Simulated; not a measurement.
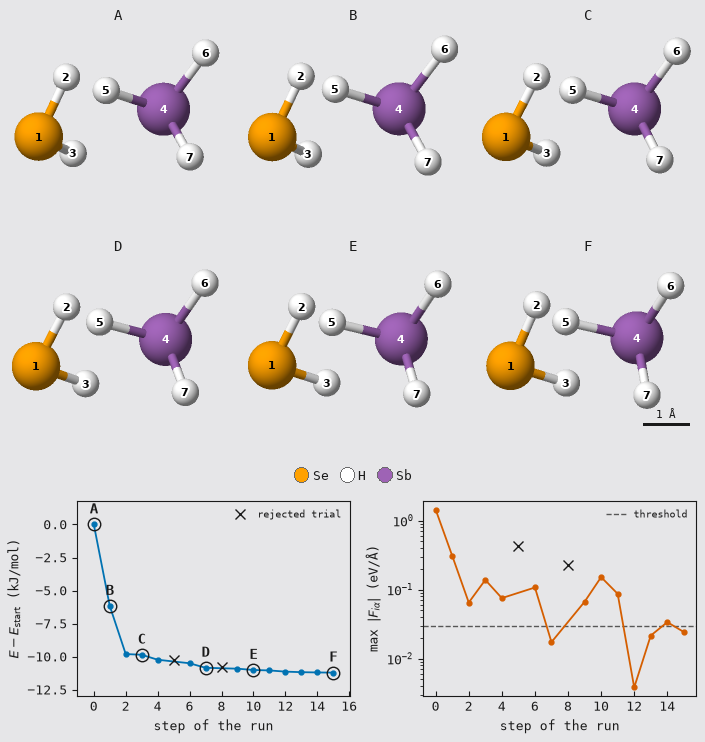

Frames of a relaxation of SbH₅Se (coarse preliminary run), marked on the history of the run. The picture is a ball-and-stick view, seen from a free direction.

Computed with an electronic-structure code, RKS PBE-D4/def2-SVP.

Input
```yaml
crystal:
  periodic: [false, false, false]
  atoms:
    - {symbol: Se, position_ang: [-0.004100, -0.268800, -2.757000]}
    - {symbol: H, position_ang: [-0.137600, 1.063200, -2.234800]}
    - {symbol: H, position_ang: [0.025900, -0.815400, -1.429700]}
    - {symbol: Sb, position_ang: [0.478000, -0.328600, 2.108800]}
    - {symbol: H, position_ang: [0.899100, 0.164500, 0.543200]}
    - {symbol: H, position_ang: [-0.313400, 1.144600, 2.311300]}
    - {symbol: H, position_ang: [-0.947800, -0.959400, 1.458200]}
basis:
  gaussian: {orbitals: def2-SVP}
hamiltonian: {xc: pbe, dispersion: d4}
relax: {f_tol: 0.03, max_steps: 250}
```

Launched with:
```bash
dft run in.yaml --threads 4 --pin off --events-out ev --progress --plain --max-ram 9574MiB
```

Q: Describe the path.

A: The atom that moves furthest after the best rigid fit is H3 (0.55 Å). By element the largest moves are H 0.55 Å, Se 0.23 Å, Sb 0.09 Å. Among the contacts that change: Sb4–H6 1.685 → 1.736 Å, Sb4–H7 1.689 → 1.738 Å, Se1–H2 1.437 → 1.484 Å, Sb4–H5 1.695 → 1.734 Å. The energy falls by 11.2 kJ/mol in 13 accepted moves (15 points after the start). The largest force component goes from 1.4 to 0.024 eV/Å. The line search rejected the trial steps at points 5, 8 of the run. The forces were under the threshold at step 7, but the run went on from there. From step 0 to 1: H5 moves most (0.14 Å), energy −6.16 kJ/mol. From step 1 to 3: H6 moves most (0.09 Å), energy −3.69 kJ/mol. From step 3 to 7: H3 moves most (0.21 Å), energy −0.99 kJ/mol. From step 7 to 10: H3 moves most (0.15 Å), energy −0.17 kJ/mol. From step 10 to 15: H6 moves most (0.15 Å), energy −0.20 kJ/mol.

```tsv
step	E − E(0), kJ/mol	largest force component, eV/Å	note
0	0.00	1.4421	
1	-6.16	0.3098	
2	-9.80	0.0651	
3	-9.86	0.1384	
4	-10.23	0.0754	
5	-10.23	0.4303	rejected
6	-10.50	0.1074	
7	-10.84	0.0174	
8	-10.78	0.2281	rejected
9	-10.91	0.0667	
10	-11.01	0.1518	
11	-11.04	0.0872	
12	-11.13	0.0038	
13	-11.17	0.0216	
14	-11.20	0.0338	
15	-11.21	0.0243
```

Limits of the set-up: the start holds two separate molecules, 2.4 Å apart at their closest, whose relative position is a soft coordinate.

Run time: the run behind this (7 atoms in its input) needed 11 s of wall time on 4 threads of Arm Neoverse V1. The host was shared, so the time is rough. The program was a development build.
